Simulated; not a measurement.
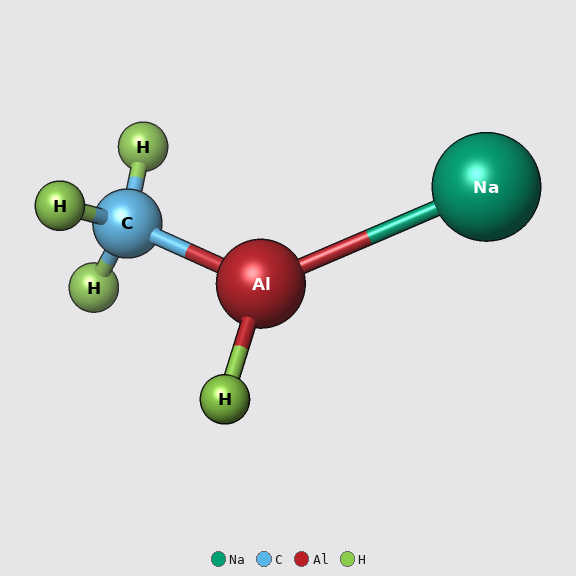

The geometry was computed by an optimisation with PBE0-D4/def2-TZVP. No frequency run is at hand to confirm it as a minimum. Level of theory: RKS PBE-D4/def2-TZVPP.

Computed properties:

The species is CH4AlNa.
- dispersion correction: −9.6 kJ/mol

The PBE-D4/def2-TZVPP run behind this (7 atoms in its input) took 1.5 s of wall time on 2 threads of Intel Xeon Platinum 8488C. The host was shared, so the time is rough. The program was a development build.
